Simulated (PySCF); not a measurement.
**NMR shielding calculation, with input and output: C7H12**

- system: C7H12 (5-methyl-1-hexyne), SMILES C#CCCC(C)C
- method: common gauge origin B97-2/STO-3G NMR shielding, non-relativistic, gas phase (PySCF 2.14.0)

Some settings of this run were made unusual or wrong on purpose. The geometry comes from this level: GFN2-xTB.

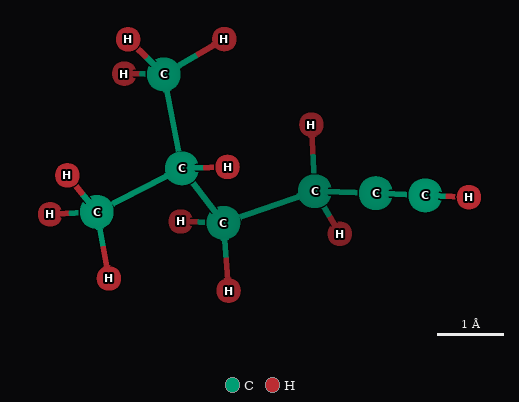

Fig. 1: The structure as given in the input (ball-and-stick view, seen at a tilt).

**Outcome**

| quantity | value |
| --- | --- |
| outcome | converged |
| total energy | −270.582978 hartree |
| HOMO | −5.68 eV |
| LUMO | 5.15 eV |
| dipole moment | 0.60 D |
| isotropic shielding, C | 151.6 to 294.7 ppm |
| isotropic shielding, H | −79.7 to 192.4 ppm |
| hardware | 1 CPU thread, shared host |
| wall time | 3.9 s |
| peak memory | 0.44 GiB |

Some settings of this run were drawn to be unusual or wrong; see gauge = [2, 0, 0]. It converged; results that depend on the unusual settings are not reference values.

**Input file**
```
{"job": {"kind": "nmr", "xc": "B97-2", "basis": "STO-3G", "pop": false, "gauge": [2, 0, 0], "scf": {"damp": 2.0, "max_cycle": 72}}, "charge": 0, "multiplicity": 1}
C      3.058544    -0.503148     0.689380
C      2.287540     0.392824     0.503332
C      1.343715     1.464771     0.261461
C      0.208659     1.023179    -0.670105
C     -0.606242    -0.160821    -0.138888
C     -1.587811    -0.627362    -1.212466
C     -1.363488     0.197531     1.138151
H      3.737322    -1.285312     0.855604
H      0.938552     1.806169     1.217382
H      1.877485     2.303973    -0.195965
H      0.642147     0.743014    -1.633313
H     -0.457194     1.873601    -0.837818
H      0.087106    -0.979737     0.083430
H     -2.290056     0.168262    -1.454902
H     -1.060335    -0.908979    -2.121149
H     -2.153011    -1.489253    -0.865509
H     -1.981526     1.079859     0.980717
H     -0.678852     0.392337     1.959505
H     -2.012358    -0.623999     1.433693
```

The first line tells a small driver script what to run in PySCF; the rest is the geometry in Å.

Launched with:
```bash
OMP_NUM_THREADS=1 python <driver script> task.json out
```

**Log**
```
damping 2.00 in the first 6 cycles
final grid: 142920 points
cycle   1  E = -270.5670406742  dE =  6.691e-01  |g| = 2.104e-01  |ddm| = 5.375e+00
cycle   2  E = -270.4675791062  dE =  9.946e-02  |g| = 5.721e-01  |ddm| = 5.940e-01
cycle   3  E = -269.1929457475  dE =  1.275e+00  |g| = 1.946e+00  |ddm| = 2.257e+00
cycle   4  E = -252.6457288366  dE =  1.655e+01  |g| = 5.518e+00  |ddm| = 1.052e+01
cycle   5  E = -232.0759707119  dE =  2.057e+01  |g| = 4.926e+00  |ddm| = 1.291e+01
cycle   6  E = -231.7649573675  dE =  3.110e-01  |g| = 4.222e+00  |ddm| = 2.638e+01
cycle   7  E = -232.6674529524  dE = -9.025e-01  |g| = 4.386e+00  |ddm| = 2.563e+01
cycle   8  E = -270.4960719607  dE = -3.783e+01  |g| = 4.944e-01  |ddm| = 1.861e+01
cycle   9  E = -270.5545058716  dE = -5.843e-02  |g| = 3.053e-01  |ddm| = 7.974e-01
cycle  10  E = -270.5659262643  dE = -1.142e-02  |g| = 2.436e-01  |ddm| = 4.858e-01
cycle  11  E = -270.5671591274  dE = -1.233e-03  |g| = 2.245e-01  |ddm| = 3.498e-01
cycle  12  E = -270.5799094636  dE = -1.275e-02  |g| = 9.522e-02  |ddm| = 1.531e-01
cycle  13  E = -270.5829481795  dE = -3.039e-03  |g| = 9.868e-03  |ddm| = 1.388e-01
cycle  14  E = -270.5829758014  dE = -2.762e-05  |g| = 2.628e-03  |ddm| = 1.454e-02
cycle  15  E = -270.5829776574  dE = -1.856e-06  |g| = 1.068e-03  |ddm| = 4.695e-03
cycle  16  E = -270.5829779985  dE = -3.411e-07  |g| = 3.368e-05  |ddm| = 1.267e-03
cycle  17  E = -270.5829779989  dE = -4.043e-10  |g| = 8.394e-06  |ddm| = 5.949e-05
converged SCF energy = -270.5829779989

GIAO shielding tensors (ppm)
atom      isotropic    diamagn.    paramagn.     s11        s22        s33       span
  0 C      177.915     347.149    -169.234    111.197    128.268    294.280    183.083
  1 C      278.610     439.660    -161.050    215.034    261.581    359.215    144.181
  2 C      245.944     408.314    -162.370    175.625    254.365    307.843    132.218
  3 C      253.079     420.760    -167.681    186.964    257.737    314.535    127.572
  4 C      294.743     463.816    -169.073    266.685    297.372    320.173     53.488
  5 C      151.609     279.143    -127.534    100.515    123.681    230.630    130.114
  6 C      172.611     304.765    -132.154    111.185    155.208    251.441    140.257
  7 H        1.016       7.934      -6.918    -35.168    -27.147     65.363    100.531
  8 H       46.082      54.245      -8.163    -29.958     12.246    155.959    185.917
  9 H       45.777      52.475      -6.698    -29.504     30.214    136.620    166.123
 10 H      116.375     144.027     -27.652     22.305    113.046    213.776    191.471
 11 H      -15.456     -22.893       7.437   -118.836    -70.165    142.633    261.470
 12 H      192.423     241.205     -48.782     57.925    234.060    285.284    227.359
 13 H      -79.702    -109.652      29.950   -200.432   -164.820    126.146    326.578
 14 H       62.627      68.387      -5.760    -79.848     62.311    205.418    285.267
 15 H      -65.339     -89.775      24.436   -181.597   -144.305    129.886    311.483
 16 H      -58.695     -81.677      22.982   -171.872   -141.997    137.785    309.657
 17 H      104.088     121.403     -17.315    -41.100    120.025    233.339    274.438
 18 H      -65.057     -88.248      23.191   -169.043   -151.474    125.346    294.389
```

Hardware used: one thread of Arm Neoverse V2. The machine was shared with other jobs.
